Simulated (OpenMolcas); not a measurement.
C₃H₆S₃: single-point calculation (part 1 of 2)

C₃H₆S₃ (1,3,5-trithiane), computed with CASPT2/ANO-S-VDZP (OpenMolcas 26.06).

A bond length was changed on purpose from its optimised value.

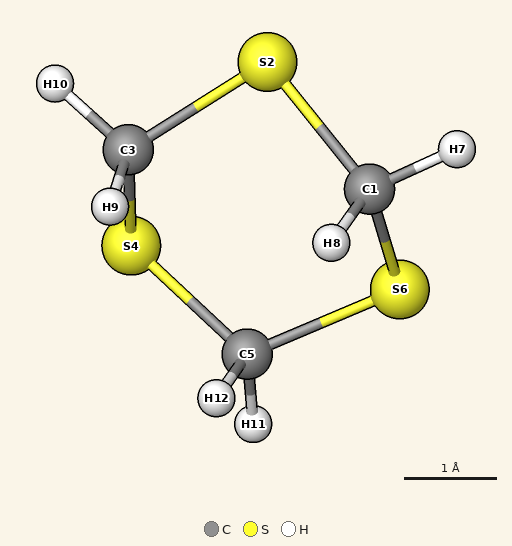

**Figure 1.** The structure (ball-and-stick view, seen at a tilt; atoms are numbered from 1 in the order of the input).

## Input file
```
&gateway
coord
12
angstrom
C       -1.416809      -0.628168       0.330164
S       -1.001649      -0.848758      -1.424196
C        0.758241      -0.410328      -1.329316
S        1.078941       1.333902      -0.937166
C        0.451841       1.333612       0.767434
S       -1.342509       1.091362       0.909704
H       -2.447239      -0.950928       0.448434
H       -0.748919      -1.240118       0.936394
H        1.245481      -1.040788      -0.585376
H        1.176161      -0.588048      -2.316166
H        0.665581       2.317162       1.176344
H        1.016250       0.482510       1.395470
basis = ANO-S-VDZP
group = NoSym
ricd
&seward
&rasscf
fileorb = $CurrDir/step2.RasOrb
spin = 1
nactel = 2 0 0
inactive = 35
ras2 = 2
orblisting = Nothing
&caspt2
imaginary = 0.2
```

Hardware: 1 thread of Arm Neoverse V2, 24 GiB of memory available, shared host.

Launch command:
```bash
export MOLCAS_MEM=1860
pymolcas step4.input > step4.log
```

## The program's output
```
--- Start Module: gateway ---

                                              &GATEWAY

                       available to each process: 1.9 GB of memory, 1 thread

++    Symmetry information:
      ---------------------

                    Character Table for C1

                             E
                    a        1  x, y, xy, Rz, z, xz, Ry, yz, Rx, I
--

++    Basis set information:
      ----------------------

      Basis set label: C.ANO-S...3S2P1D.

      Electronic valence basis set:
      ------------------
      Associated Effective Charge   6.000000 au
      Associated Actual Charge      6.000000 au
      Nuclear Model: Point charge

      Shell  nPrim  nBasis  Cartesian Spherical Contaminant
         s      10       3        X
         p       6       2        X
         d       3       1                 X

      Basis set label: S.ANO-S...4S3P1D.

      Electronic valence basis set:
      ------------------
      Associated Effective Charge  16.000000 au
      Associated Actual Charge     16.000000 au
      Nuclear Model: Point charge

      Shell  nPrim  nBasis  Cartesian Spherical Contaminant
         s      13       4        X
         p      10       3        X
         d       4       1                 X

      Basis set label: C.ANO-S...3S2P1D.

      Electronic valence basis set:
      ------------------
      Associated Effective Charge   6.000000 au
      Associated Actual Charge      6.000000 au
      Nuclear Model: Point charge

      Shell  nPrim  nBasis  Cartesian Spherical Contaminant
         s      10       3        X
         p       6       2        X
         d       3       1                 X

      Basis set label: S.ANO-S...4S3P1D.

      Electronic valence basis set:
      ------------------
      Associated Effective Charge  16.000000 au
      Associated Actual Charge     16.000000 au
      Nuclear Model: Point charge

      Shell  nPrim  nBasis  Cartesian Spherical Contaminant
         s      13       4        X
         p      10       3        X
         d       4       1                 X

      Basis set label: C.ANO-S...3S2P1D.

      Electronic valence basis set:
      ------------------
      Associated Effective Charge   6.000000 au
      Associated Actual Charge      6.000000 au
      Nuclear Model: Point charge

      Shell  nPrim  nBasis  Cartesian Spherical Contaminant
         s      10       3        X
         p       6       2        X
         d       3       1                 X

      Basis set label: S.ANO-S...4S3P1D.

      Electronic valence basis set:
      ------------------
      Associated Effective Charge  16.000000 au
      Associated Actual Charge     16.000000 au
      Nuclear Model: Point charge

      Shell  nPrim  nBasis  Cartesian Spherical Contaminant
         s      13       4        X
         p      10       3        X
         d       4       1                 X

      Basis set label: H.ANO-S...2S1P.

      Electronic valence basis set:
      ------------------
      Associated Effective Charge   1.000000 au
      Associated Actual Charge      1.000000 au
      Nuclear Model: Point charge

      Shell  nPrim  nBasis  Cartesian Spherical Contaminant
         s       7       2        X
         p       3       1        X
--

++    Molecular structure info:
      -------------------------

                    ************************************************
                    **** Cartesian Coordinates / bohr, angstrom ****
                    ************************************************

     Center  Label                x              y              z                     x              y              z
        1      C1              -2.677381      -1.187065       0.623920             -1.416809      -0.628168       0.330164
        2      S2              -1.892842      -1.603920      -2.691340             -1.001649      -0.848758      -1.424196
        3      C3               1.432868      -0.775408      -2.512043              0.758241      -0.410328      -1.329316
        4      S4               2.038903       2.520709      -1.770987              1.078941       1.333902      -0.937166
        5      C5               0.853856       2.520161       1.450240              0.451841       1.333612       0.767434
        6      S6              -2.536974       2.062375       1.719091             -1.342509       1.091362       0.909704
        7      H7              -4.624611      -1.796993       0.847417             -2.447239      -0.950928       0.448434
        8      H8              -1.415252      -2.343483       1.769528             -0.748919      -1.240118       0.936394
        9      H9               2.353618      -1.966804      -1.106200              1.245481      -1.040788      -0.585376
       10      H10              2.222622      -1.111250      -4.376919              1.176161      -0.588048      -2.316166
       11      H11              1.257766       4.378802       2.222968              0.665581       2.317162       1.176344
       12      H12              1.920434       0.911812       2.637056              1.016250       0.482510       1.395470

                    ***************************************
                    *    InterNuclear Distances / bohr    *
                    ***************************************

               1 C1            2 S2            3 C3            4 S4            5 C5            6 S6
    1 C1       0.000000
    2 S2       3.432232        0.000000
    3 C3       5.186316        3.432044        0.000000
    4 S4       6.459606        5.772195        3.432321        0.000000
    5 C5       5.186132        6.457948        5.186108        3.432294        0.000000
    6 S6       3.431906        5.771355        6.458727        5.773160        3.432139        0.000000
    7 H7       2.052723        4.474667        7.001619        8.360683        7.001059        4.473564
    8 H8       2.059780        4.546910        5.376105        6.937349        5.376415        4.546691
    9 H9       5.377012        4.547173        2.060000        4.547391        5.377503        6.937900
   10 H10      7.001726        4.474477        2.052868        4.473898        7.001175        8.359845
   11 H11      7.001515        8.358811        7.001204        4.473741        2.052997        4.474346
   12 H12      5.440396        7.018675        5.440373        4.693978        2.265593        4.694140

               7 H7            8 H8            9 H9           10 H10          11 H11          12 H12
    7 H7       0.000000
    8 H8       3.383627        0.000000
    9 H9       7.248527        4.755637        0.000000
   10 H10      8.639939        7.247851        3.383303        0.000000
   11 H11      8.639152        7.248431        7.249205        8.638873        0.000000
   12 H12      7.306029        4.740923        4.741946        7.306158        3.553958        0.000000

                    *******************************************
                    *    InterNuclear Distances / angstrom    *
                    *******************************************

               1 C1            2 S2            3 C3            4 S4            5 C5            6 S6
    1 C1       0.000000
    2 S2       1.816259        0.000000
    3 C3       2.744480        1.816160        0.000000
    4 S4       3.418276        3.054514        1.816306        0.000000
    5 C5       2.744383        3.417399        2.744370        1.816292        0.000000
    6 S6       1.816087        3.054069        3.417811        3.055024        1.816210        0.000000
    7 H7       1.086254        2.367892        3.705097        4.424283        3.704801        2.367308
    8 H8       1.089988        2.406121        2.844912        3.671087        2.845076        2.406005
    9 H9       2.845392        2.406260        1.090105        2.406376        2.845652        3.671378
   10 H10      3.705154        2.367791        1.086331        2.367485        3.704862        4.423839
   11 H11      3.705042        4.423292        3.704878        2.367402        1.086399        2.367722
   12 H12      2.878934        3.714123        2.878921        2.483946        1.198900        2.484032

               7 H7            8 H8            9 H9           10 H10          11 H11          12 H12
    7 H7       0.000000
    8 H8       1.790538        0.000000
    9 H9       3.835755        2.516575        0.000000
   10 H10      4.572059        3.835398        1.790367        0.000000
   11 H11      4.571642        3.835704        3.836114        4.571495        0.000000
   12 H12      3.866184        2.508788        2.509329        3.866252        1.880674        0.000000

                    **************************************
                    *    Valence Bond Angles / degree    *
                    **************************************
                          Atom centers                 Phi
                      7 H7       1 C1       8 H8       110.73
                      9 H9       3 C3      10 H10      110.69
                     11 H11      5 C5      12 H12      110.67
--

            Nuclear Potential Energy            453.00402283 au

--- Stop Module: gateway /rc=_RC_ALL_IS_WELL_ ---

--- Start Module: seward ---

                                              &SEWARD

                       available to each process: 1.9 GB of memory, 1 thread

               SEWARD will generate:
                  Multipole Moment integrals up to order  2
                  Kinetic Energy integrals
                  Nuclear Attraction integrals (point charge)
                  One-Electron Hamiltonian integrals
                  Velocity integrals
                  Orbital angular momentum around ( -0.5755   0.7248  -0.6592 )
                  Velocity quadrupole around ( -0.5755   0.7248  -0.6592 )
                  RI decomposed two-electron repulsion integrals stored Cholesky style
                   - acCD auxiliary basis
                   - CD Threshold:   1.00E-04

                   Integrals are discarded if absolute value <: 1.00E-14
                   Integral cutoff threshold is set to       <: 1.00E-16

            Nuclear Potential Energy            453.00402283 au

      Basis set specifications :
      Symmetry species         a
      Basis functions          126

--- Stop Module: seward /rc=_RC_ALL_IS_WELL_ ---
--- Module seward spent 2 seconds ---

--- Start Module: rasscf ---

                                              &RASSCF

                       available to each process: 1.9 GB of memory, 1 thread

      Header of the ONEINT file:
      --------------------------

      OrdInt status: non-squared

      Cartesian coordinates in angstrom:
      -----------------------------------------------------
      No.  Label        X            Y            Z
      -----------------------------------------------------
       1   C1        -1.41680900  -0.62816800   0.33016400
       2   S2        -1.00164900  -0.84875800  -1.42419600
       3   C3         0.75824100  -0.41032800  -1.32931600
       4   S4         1.07894100   1.33390200  -0.93716600
       5   C5         0.45184100   1.33361200   0.76743400
       6   S6        -1.34250900   1.09136200   0.90970400
       7   H7        -2.44723900  -0.95092800   0.44843400
       8   H8        -0.74891900  -1.24011800   0.93639400
       9   H9         1.24548100  -1.04078800  -0.58537600
      10   H10        1.17616100  -0.58804800  -2.31616600
      11   H11        0.66558100   2.31716200   1.17634400
      12   H12        1.01625000   0.48251000   1.39547000
      -----------------------------------------------------
      Nuclear repulsion energy =  453.00402283

++    Wave function specifications:
      -----------------------------

      Number of closed shell electrons          70
      Number of electrons in active shells       2
      Max number of holes in RAS1 space          0
      Max nr of electrons in RAS3 space          0
      Number of inactive orbitals               35
      Number of active orbitals                  2
      Number of secondary orbitals              89
      Spin quantum number                      0.0
      State symmetry                             1
--

++    Orbital specifications:
      -----------------------

      Symmetry species                           1
                                                 a
      Frozen orbitals                            0
      Inactive orbitals                         35
      Active orbitals                            2
      RAS1 orbitals                              0
      RAS2 orbitals                              2
      RAS3 orbitals                              0
      Secondary orbitals                        89
      Deleted orbitals                           0
      Number of basis functions                126
--

++    CI expansion specifications:
      ----------------------------

      Number of CSFs                             3
      Number of spin combinations                3
      Number of determinants                     4
      Number of root(s) required                 1
      Root chosen for geometry opt.              1
      CI root used                               1

      highest root included in the CI            1
      max. size of the explicit Hamiltonian      3
--

++    Optimization specifications:
      ----------------------------
```

The OpenMolcas run behind this (12 atoms in its input) took 15 s of wall time on one thread of Arm Neoverse V2. The machine was shared, so the time is rough.
